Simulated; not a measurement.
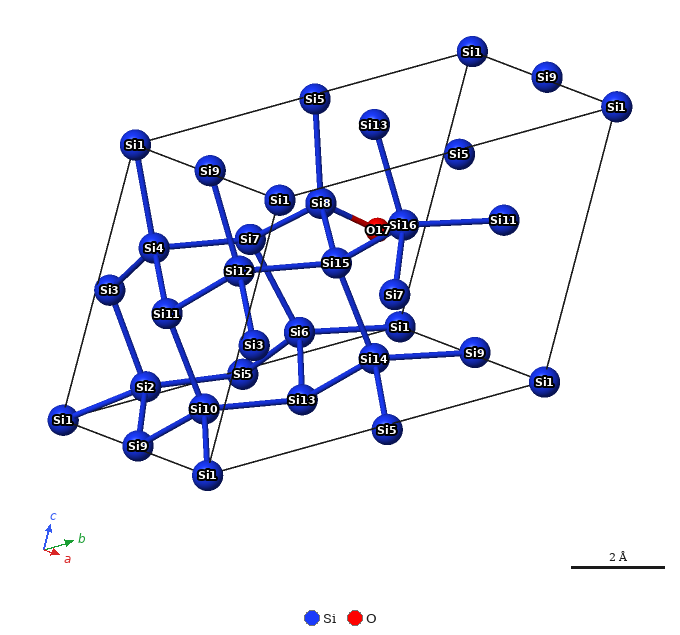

**Figure 1.** The input geometry (ball-and-stick view of the cell of the calculation, seen slightly off an axis; atoms are numbered from 1 in the order of the input). Near neighbours in the crystal (not all of them lie inside the picture): Si has 4 Si at 2.31 to 2.39 Å; Si has 1 O at 1.66 to 1.67 Å and 3 Si at 2.31 to 2.33 Å; O has 2 Si at 1.66 to 1.67 Å.

**Si16O: molecular dynamics (part 1 of 2)**

The run: molecular dynamics of Si16O (defect cell, 17 atoms in the cell). Method and program: DFT PBE, scalar-relativistic, plane waves, PAW, PAW set soft_1, spin-polarised.

It belongs to a series of runs on one base structure; here: dynamics from the last frame of the run before. Figures and captions count atoms from 1; the log counts them from 0 in places.

The input:
```yaml
accuracy: low
crystal:
  lattice:
    - [0.0, 5.43, 5.43]
    - [5.43, 0.0, 5.43]
    - [5.43, 5.43, 0.0]
  atoms:
    - { symbol: Si, position: [0.0043295, 0.0020393, -0.00139376] }
    - { symbol: Si, position: [0.11752986, 0.18044921, 0.08224171] }
    - { symbol: Si, position: [-0.0062836, 0.04732285, 0.45359561] }
    - { symbol: Si, position: [0.14691705, 0.07611593, 0.62753569] }
    - { symbol: Si, position: [-0.02235996, 0.55190425, -0.0265195] }
    - { symbol: Si, position: [0.11955528, 0.62606037, 0.12874129] }
    - { symbol: Si, position: [0.00700784, 0.44758817, 0.50497168] }
    - { symbol: Si, position: [0.13470472, 0.57850168, 0.61722685] }
    - { symbol: Si, position: [0.49052068, 0.01567899, -0.00183601] }
    - { symbol: Si, position: [0.62913642, 0.12616557, 0.12282545] }
    - { symbol: Si, position: [0.52104623, -0.01796789, 0.49641968] }
    - { symbol: Si, position: [0.62876927, 0.12246178, 0.62467481] }
    - { symbol: Si, position: [0.49500198, 0.50041517, 0.00228676] }
    - { symbol: Si, position: [0.60440853, 0.64054079, 0.12647267] }
    - { symbol: Si, position: [0.50038275, 0.49190623, 0.50313617] }
    - { symbol: Si, position: [0.63373666, 0.60703032, 0.6288797] }
    - { symbol: O, position: [0.07567587, 0.81233848, 0.42900747], spin: 1.0 }
magnetization:
  spin_polarized: true
basis:
  ecutwfc: 420.0
kpoints:
  mp_grid: { grid: [2, 2, 2] }
hamiltonian:
  xc: pbe
  pseudopotentials: { kind: paw, paw: { folder: soft_1 } }
scf:
  occupations: { method: fermi_dirac, width: 0.02 }
  lower_state_search: "off"
md:
  timestep: 1
  n_steps: 90
  ensemble: nve
  temperature: 2100.0
  initial_velocities: maxwell_boltzmann
  seed: 486114
```

Run as:
```bash
dft run input.yaml --threads 1 --pin off --max-ram 3072MiB --backend cpu --events-out ev --progress --plain --runs-dir out
```

Output:
```
Warning: md: disabling space-group detection — thermal motion breaks the input geometry's symmetry, so no spatial operation reduces the k-mesh or symmetrises the density; time reversal is kept, so that k and −k are solved as one point where they differ and the mesh holds both, and exact exchange and, on two spinor components, a DFT+U term hold to it where the run has them: on two components no moment then forms, and a state that bears one, which a typed moment (crystal.atoms[].spin; refused beside efield: under a hybrid functional) reaches, can lie lower, under hf by electronvolts; crystal.symmetry.detect: false (a key that needs symmetry detection or time reversal refuses this as the deck is read) with time_reversal: false beside it drops time reversal too
Engine: dft, aarch64-unknown-linux-gnu
Pseudopotentials: kind: paw
Pseudopotential: Si, paw, valence charge 4, recommended cutoff 420 eV (normal), [file]
Pseudopotential: O, paw, valence charge 6, recommended cutoff 420 eV (normal), [file]
Functional definition: PBE
  parameter kappa = 0.804
  parameter beta = 0.06672455060314922
  exchange = pbe_x(kappa = kappa, mu = beta*pi^2/3)
  correlation = pbe_c(beta = beta)
Crystal: 17 atoms, lattice volume = 320.206 Å³
Basis set: ecut = 420 eV, 6231 PW (Γ), exchange–correlation on 108×108×108 points (8 copies of the dense FFT grid, shifted against one another)
Bands: 53, of which v1, the nominal top of the filled ones, is band 35 counted from 1 (34 counted from 0)
Symmetry: 1 space group operations
k-points: 8
Non-local potential: Si, projectors of the file, l = 0: 2, l = 1: 2, l = 2: 1
Non-local potential: O, projectors of the file, l = 0: 2, l = 1: 2, l = 2: 1
PAW form: soft (Blöchl's): semilocal exchange-correlation on the pseudo side does not see the compensation charge
PAW one-centre angular grid: Si, 110 points (default); XC on 64 Gauss nodes
PAW one-centre angular grid: O, 110 points (default); XC on 64 Gauss nodes
Initial density: superposition of atomic densities (chi_scale 0.1, normalization cell, long waves kept (reshape's long-wave potential 0.45 eV rms))
Starting moments: Σ|m| = 1 μB on 1 of 17 sites
Initial wavefunctions: pseudopotential atomic-orbital guess
Functional: x = pbe(κ = 0.804, μ = 0.2195149727645171), c = pbe(β = 0.06672455060314922)
SCF iter   1: F=—  HF=-10742.792296 eV  |F-HF|=—  |Δ(HF+E_count)|=         —  Δρ=3.95e-2 (↑3.95e-2 ↓2.73e-2)  dr2=2.14e1  dr2_m=3.29e-1  M=0.309 μB ∫|m|=0.561 μB  β_m=0.30  ethr=3.10e-3  ⟨swp⟩=9.8  Hψ=4984  notcnv=0  defer=35
preconditioner: auto → Kerker (q_TF=auto, 2.118 Å⁻¹)  [metal: Δε(μ)=0.039 eV  Ē_g=8.241 eV  σ=0.020 eV  W_gap=0.45  n_scr=58 (ndim 8)  ℏωp=17.2 eV  f_vac=0.000  D(μ)=4.03/eV (n_scr^D=14)]
spin=Collinear: Kerker preconditioning applied to the charge; magnetization (m = ρ↑ − ρ↓) channel mixes plain (no charge-response kernel on spin).
SCF iter   2: F=—  HF=-10740.639372 eV  |F-HF|=—  |Δ(HF+E_count)|=    2.15e0  Δρ=2.32e-2 (↑2.32e-2 ↓2.29e-2)  dr2=7.57e0  dr2_m=3.75e-1  M=0.001 μB ∫|m|=0.276 μB  β_m=0.30  ethr=3.10e-3  ⟨swp⟩=2.9  Hψ=1708  notcnv=0  defer=152
preconditioner: auto → Resta (q_TF=auto, 2.118 Å⁻¹)  ε∞=5.4  [insulator: Δε(μ)=0.228 eV  Ē_g=8.157 eV  σ=0.020 eV  W_gap=0.99  n_scr=58 (ndim 8)  ℏωp=17.1 eV  f_vac=0.000  D(μ)=0.06/eV (n_scr^D=0)  ε∞_Penn≈5.4]
spin=Collinear: Resta preconditioning applied to the charge; magnetization (m = ρ↑ − ρ↓) channel mixes plain (no charge-response kernel on spin).
SCF iter   3: F=—  HF=-10739.455205 eV  |F-HF|=—  |Δ(HF+E_count)|=    1.18e0  Δρ=1.47e-2 (↑1.47e-2 ↓1.45e-2)  dr2=2.83e0  dr2_m=2.29e-1  M=0.000 μB ∫|m|=0.204 μB  β_m=0.30  ethr=3.10e-3  ⟨swp⟩=3.1  Hψ=1282  notcnv=0  defer=163
SCF iter   4: F=—  HF=-10738.795170 eV  |F-HF|=—  |Δ(HF+E_count)|=   6.60e-1  Δρ=7.53e-3 (↑7.50e-3 ↓7.53e-3)  dr2=1.52e-1  dr2_m=1.40e-1  M=0.000 μB ∫|m|=0.145 μB  β_m=0.30  ethr=3.10e-3  ⟨swp⟩=3.5  Hψ=1462  notcnv=0  defer=170
SCF iter   5: F=—  HF=-10738.820473 eV  |F-HF|=—  |Δ(HF+E_count)|=   2.53e-2  Δρ=5.77e-3 (↑5.08e-3 ↓5.77e-3)  dr2=3.52e-2  dr2_m=8.11e-2  M=0.000 μB ∫|m|=0.112 μB  β_m=0.30  ethr=2.18e-4  ⟨swp⟩=2.9  Hψ=1428  notcnv=0  defer=170
SCF iter   6: F=—  HF=-10738.843827 eV  |F-HF|=—  |Δ(HF+E_count)|=   2.34e-2  Δρ=4.19e-3 (↑3.91e-3 ↓4.19e-3)  dr2=6.62e-3  dr2_m=4.71e-2  M=-0.000 μB ∫|m|=0.087 μB  β_m=0.30  ethr=5.03e-5  ⟨swp⟩=3.2  Hψ=1327  notcnv=0  defer=170
SCF iter   7: F=—  HF=-10738.853463 eV  |F-HF|=—  |Δ(HF+E_count)|=   9.64e-3  Δρ=3.13e-3 (↑3.13e-3 ↓2.97e-3)  dr2=3.88e-4  dr2_m=2.72e-2  M=-0.000 μB ∫|m|=0.069 μB  β_m=0.30  ethr=9.45e-6  ⟨swp⟩=2.0  Hψ=1252  notcnv=0  defer=170
SCF iter   8: F=—  HF=-10738.858578 eV  |F-HF|=—  |Δ(HF+E_count)|=   5.11e-3  Δρ=2.35e-3 (↑2.35e-3 ↓2.31e-3)  dr2=1.12e-4  dr2_m=1.59e-2  M=-0.000 μB ∫|m|=0.055 μB  β_m=0.30  ethr=5.54e-7  ⟨swp⟩=2.6  Hψ=1303  notcnv=0  defer=170
Mixer restart at iter 8: flushing history
spin-set hold released at iteration 8 (site moments contracting): the magnetisation degrees of freedom join the quasi-Newton model from the next iteration; the mixer history was flushed
SCF iter   9: F=—  HF=-10738.861388 eV  |F-HF|=—  |Δ(HF+E_count)|=   2.81e-3  Δρ=1.79e-3 (↑1.79e-3 ↓1.78e-3)  dr2=6.50e-5  dr2_m=9.31e-3  M=-0.000 μB ∫|m|=0.043 μB  β_m=0.65  ethr=1.60e-7  ⟨swp⟩=2.9  Hψ=1398  notcnv=0  defer=170
SCF iter  10: F=—  HF=-10738.865323 eV  |F-HF|=—  |Δ(HF+E_count)|=   3.94e-3  Δρ=1.03e-4 (↑1.03e-4 ↓6.35e-5)  dr2=1.52e-5  dr2_m=1.78e-5  M=-0.000 μB ∫|m|=0.004 μB  β_m=0.77  ethr=9.28e-8  ⟨swp⟩=3.9  Hψ=2121  notcnv=0  defer=170
SCF iter  11: F=—  HF=-10738.865341 eV  |F-HF|=—  |Δ(HF+E_count)|=   1.73e-5  Δρ=5.73e-5 (↑2.42e-5 ↓5.73e-5)  dr2=1.15e-5  dr2_m=2.18e-6  M=-0.000 μB ∫|m|=0.002 μB  β_m=0.73  ethr=2.17e-8  ⟨swp⟩=2.6  Hψ=1409  notcnv=0  defer=170
SCF iter  12: F=—  HF=-10738.865341 eV  |F-HF|=—  |Δ(HF+E_count)|=   4.65e-7  Δρ=2.16e-5 (↑2.16e-5 ↓1.09e-5)  dr2=1.35e-6  dr2_m=5.04e-7  M=-0.000 μB ∫|m|=0.001 μB  β_m=0.75  ethr=1.64e-8  ⟨swp⟩=2.1  Hψ=1213  notcnv=0  defer=170
iter 13 did not close the SCF: its close was put off for a magnetic moment that had not settled (scf_convergence_deferred on its scf_iter line)
SCF iter  13: F=-10738.865342 eV  HF=-10738.865342 eV  |F-HF|=1.77e-9  |Δ(HF+E_count)|=   7.22e-7  Δρ=4.86e-6 (↑4.86e-6 ↓2.82e-6)  dr2=9.57e-8  dr2_m=2.90e-8  M=-0.000 μB ∫|m|=0.000 μB  β_m=0.88  ethr=1.43e-10  ⟨swp⟩=3.6  Hψ=3173  notcnv=0
iter 14 did not close the SCF: its close was put off for a magnetic moment that had not settled (scf_convergence_deferred on its scf_iter line)
SCF iter  14: F=-10738.865342 eV  HF=-10738.865342 eV  |F-HF|=1.03e-9  |Δ(HF+E_count)|=   6.85e-8  Δρ=6.97e-7 (↑6.97e-7 ↓5.60e-7)  dr2=4.63e-9  dr2_m=3.54e-10  M=-0.000 μB ∫|m|=0.000 μB  β_m=0.90  ethr=1.37e-10  ⟨swp⟩=2.6  Hψ=2778  notcnv=0
SCF iter  15: F=-10738.865342 eV  HF=-10738.865342 eV  |F-HF|=9.46e-11  |Δ(HF+E_count)|=   3.21e-9  Δρ=8.92e-8 (↑8.05e-8 ↓8.92e-8)  dr2=9.29e-11  dr2_m=5.36e-12  M=-0.000 μB ∫|m|=0.000 μB  ethr=6.62e-12  ⟨swp⟩=1.1  Hψ=2150  notcnv=0
WARN: the starting moments were not kept: the SCF closed with an absolute magnetisation of 3.7e-6 μB, where they sum to 1 μB in size (1 site). That is at most 0.1 of that sum. Measured as dr2_m measures the in/out step, that magnetisation stands 7.2e-13 eV from none, at or under the dr2_threshold of 1.0e-7 eV: it is no larger than a step whose dr2_m would equal this threshold. The system may hold no moment; this SCF shows only that its start led to no more than that. To try another start: raise the starting moments (crystal.atoms[].spin, magnetization.per_species, magnetization.initial_magnetization, or on a non-collinear deck that types none of these the spinor_matrix: blocks that start its atoms; where the total moment is fixed, keep their sum and leave initial_magnetization as it is; typed ones take the place of any that the run laid by itself, positive ones on a crystal's lanthanoids without a Hubbard term where scf.initial_density.shell_occupations: [] is typed) or, if the notice of its spin-set hold's release reads "site moments contracting" or "site moments show no strong build", lengthen the hold (scf.mixing.spin_hold: { on: { confirm: 4 } }). Each may lead to a state that holds a moment. A second SCF, from the converged charge density, with the starting moments and any scf.initial_density.shell_occupations laid on it anew, would have followed, and was not run: the deck does not ask for one (magnetization.retry_lost_moments is false, the default). To let it run, set magnetization.retry_lost_moments: true and run the deck again, where that key's refused combinations let it; where memory then withholds it, that run's warning says so.
SCF 1 converged in 15 iterations: F = -10738.865342 eV  dr2 = 9.29e-11
  greatest PAW one-centre occupation: 0.870 electrons in one spin orbital (limit 2), on the O atom at site 16 (counted from 0), in its partial waves of l = 0
md step     0: t =     0.00 fs  T =  2100.0 K  F+E_penalty+E_count = -10738.86534191 eV  E_kin = 4.343136 eV  conserved = -10734.52220594 eV  (15 SCF iters)
Initial density: handed on by an earlier stage of this run
Starting moments: Σ|m| = 1 μB on 1 of 17 sites; this step starts from the density that it was given
Initial wavefunctions: those handed on with the density
iter 1 solved again at ethr=8.41e-6 eV; its pass at ethr=3.10e-3 eV (dr2=5.89e-3 eV) is discarded
SCF iter   1: F=—  HF=-10738.845169 eV  |F-HF|=—  |Δ(HF+E_count)|=         —  Δρ=9.33e-4 (↑9.33e-4 ↓8.46e-4)  dr2=7.53e-3  dr2_m=7.49e-4  M=-0.000 μB ∫|m|=0.005 μB  β_m=0.30  ethr=8.41e-6  ⟨swp⟩=6.8  Hψ=4896  notcnv=0  defer=11
preconditioner: auto → Resta (q_TF=auto, 2.118 Å⁻¹)  ε∞=5.4  [insulator: Δε(μ)=0.539 eV  Ē_g=8.167 eV  σ=0.020 eV  W_gap=1.00  n_scr=58 (ndim 8)  ℏωp=17.1 eV  f_vac=0.000  D(μ)=0.00/eV (n_scr^D=0)  ε∞_Penn≈5.4]
spin=Collinear: Resta preconditioning applied to the charge; magnetization (m = ρ↑ − ρ↓) channel mixes plain (no charge-response kernel on spin).
SCF iter   2: F=—  HF=-10738.844385 eV  |F-HF|=—  |Δ(HF+E_count)|=   7.84e-4  Δρ=6.55e-4 (↑6.55e-4 ↓5.99e-4)  dr2=3.24e-3  dr2_m=4.11e-4  M=-0.000 μB ∫|m|=0.003 μB  β_m=0.59  ethr=8.41e-6  ⟨swp⟩=1.8  Hψ=870  notcnv=0  defer=2
[...]
the starting moments were not kept: the SCF closed with an absolute magnetisation of 1.9e-6 μB, where they sum to 1 μB in size (1 site). That is at most 0.1 of that sum. Measured as dr2_m measures the in/out step, that magnetisation stands 4.7e-13 eV from none, at or under the dr2_threshold of 1.0e-7 eV: it is no larger than a step whose dr2_m would equal this threshold.
  greatest PAW one-centre occupation: 0.871 electrons in one spin orbital (limit 2), on the O atom at site 16 (counted from 0), in its partial waves of l = 0
md step     1: t =     1.00 fs  T =  2089.7 K  F+E_penalty+E_count = -10738.84400012 eV  E_kin = 4.321880 eV  conserved = -10734.52211992 eV  (7 SCF iters)
[... from here on the SCF iterations and repeated set-up lines of each step are left out, up to the last step ...]
md step     2: t =     2.00 fs  T =  2060.6 K  F+E_penalty+E_count = -10738.78357966 eV  E_kin = 4.261605 eV  conserved = -10734.52197456 eV  (7 SCF iters)
md step     3: t =     3.00 fs  T =  2013.6 K  F+E_penalty+E_count = -10738.68621654 eV  E_kin = 4.164442 eV  conserved = -10734.52177436 eV  (7 SCF iters)
md step     4: t =     4.00 fs  T =  1950.2 K  F+E_penalty+E_count = -10738.55493398 eV  E_kin = 4.033409 eV  conserved = -10734.52152476 eV  (7 SCF iters)
md step     5: t =     5.00 fs  T =  1872.4 K  F+E_penalty+E_count = -10738.39355199 eV  E_kin = 3.872320 eV  conserved = -10734.52123242 eV  (7 SCF iters)
md step     6: t =     6.00 fs  T =  1782.1 K  F+E_penalty+E_count = -10738.20658259 eV  E_kin = 3.685678 eV  conserved = -10734.52090469 eV  (7 SCF iters)
md step     7: t =     7.00 fs  T =  1682.0 K  F+E_penalty+E_count = -10737.99910719 eV  E_kin = 3.478557 eV  conserved = -10734.52055036 eV  (7 SCF iters)
md step     8: t =     8.00 fs  T =  1574.6 K  F+E_penalty+E_count = -10737.77663444 eV  E_kin = 3.256455 eV  conserved = -10734.52017933 eV  (7 SCF iters)
md step     9: t =     9.00 fs  T =  1462.7 K  F+E_penalty+E_count = -10737.54493953 eV  E_kin = 3.025137 eV  conserved = -10734.51980264 eV  (7 SCF iters)
md step    10: t =    10.00 fs  T =  1349.2 K  F+E_penalty+E_count = -10737.30988918 eV  E_kin = 2.790457 eV  conserved = -10734.51943192 eV  (7 SCF iters)
md step    11: t =    11.00 fs  T =  1236.9 K  F+E_penalty+E_count = -10737.07725854 eV  E_kin = 2.558180 eV  conserved = -10734.51907867 eV  (7 SCF iters)
md step    12: t =    12.00 fs  T =  1128.4 K  F+E_penalty+E_count = -10736.85254861 eV  E_kin = 2.333795 eV  conserved = -10734.51875387 eV  (7 SCF iters)
md step    13: t =    13.00 fs  T =  1026.2 K  F+E_penalty+E_count = -10736.64081292 eV  E_kin = 2.122345 eV  conserved = -10734.51846743 eV  (7 SCF iters)
md step    14: t =    14.00 fs  T =   932.4 K  F+E_penalty+E_count = -10736.44650144 eV  E_kin = 1.928274 eV  conserved = -10734.51822781 eV  (7 SCF iters)
md step    15: t =    15.00 fs  T =   848.7 K  F+E_penalty+E_count = -10736.27332831 eV  E_kin = 1.755287 eV  conserved = -10734.51804168 eV  (7 SCF iters)
md step    16: t =    16.00 fs  T =   776.7 K  F+E_penalty+E_count = -10736.12416844 eV  E_kin = 1.606255 eV  conserved = -10734.51791351 eV  (7 SCF iters)
md step    17: t =    17.00 fs  T =   717.1 K  F+E_penalty+E_count = -10736.00098972 eV  E_kin = 1.483145 eV  conserved = -10734.51784497 eV  (7 SCF iters)
md step    18: t =    18.00 fs  T =   670.6 K  F+E_penalty+E_count = -10735.90483016 eV  E_kin = 1.386996 eV  conserved = -10734.51783415 eV  (7 SCF iters)
md step    19: t =    19.00 fs  T =   637.3 K  F+E_penalty+E_count = -10735.83582736 eV  E_kin = 1.317952 eV  conserved = -10734.51787579 eV  (7 SCF iters)
md step    20: t =    20.00 fs  T =   616.7 K  F+E_penalty+E_count = -10735.79329755 eV  E_kin = 1.275335 eV  conserved = -10734.51796219 eV  (7 SCF iters)
md step    21: t =    21.00 fs  T =   608.2 K  F+E_penalty+E_count = -10735.77585072 eV  E_kin = 1.257766 eV  conserved = -10734.51808453 eV  (7 SCF iters)
md step    22: t =    22.00 fs  T =   610.8 K  F+E_penalty+E_count = -10735.78152511 eV  E_kin = 1.263292 eV  conserved = -10734.51823350 eV  (7 SCF iters)
md step    23: t =    23.00 fs  T =   623.5 K  F+E_penalty+E_count = -10735.80792837 eV  E_kin = 1.289528 eV  conserved = -10734.51840007 eV  (7 SCF iters)
md step    24: t =    24.00 fs  T =   644.9 K  F+E_penalty+E_count = -10735.85237759 eV  E_kin = 1.333802 eV  conserved = -10734.51857599 eV  (7 SCF iters)
md step    25: t =    25.00 fs  T =   673.7 K  F+E_penalty+E_count = -10735.91203268 eV  E_kin = 1.393280 eV  conserved = -10734.51875310 eV  (6 SCF iters)
md step    26: t =    26.00 fs  T =   708.4 K  F+E_penalty+E_count = -10735.98401915 eV  E_kin = 1.465094 eV  conserved = -10734.51892509 eV  (7 SCF iters)
md step    27: t =    27.00 fs  T =   747.7 K  F+E_penalty+E_count = -10736.06553489 eV  E_kin = 1.546448 eV  conserved = -10734.51908695 eV  (7 SCF iters)
md step    28: t =    28.00 fs  T =   790.4 K  F+E_penalty+E_count = -10736.15393807 eV  E_kin = 1.634704 eV  conserved = -10734.51923422 eV  (7 SCF iters)
md step    29: t =    29.00 fs  T =   835.3 K  F+E_penalty+E_count = -10736.24681178 eV  E_kin = 1.727447 eV  conserved = -10734.51936453 eV  (7 SCF iters)
md step    30: t =    30.00 fs  T =   881.2 K  F+E_penalty+E_count = -10736.34200350 eV  E_kin = 1.822526 eV  conserved = -10734.51947719 eV  (7 SCF iters)
md step    31: t =    31.00 fs  T =   927.4 K  F+E_penalty+E_count = -10736.43763873 eV  E_kin = 1.918066 eV  conserved = -10734.51957319 eV  (7 SCF iters)
```

The PBE dynamics run behind this (17 atoms in its input) took 20 min of wall time on one thread of Arm Neoverse V2, with a peak memory of 0.66 GiB. The host was shared, so the time is rough. The program was a development build.
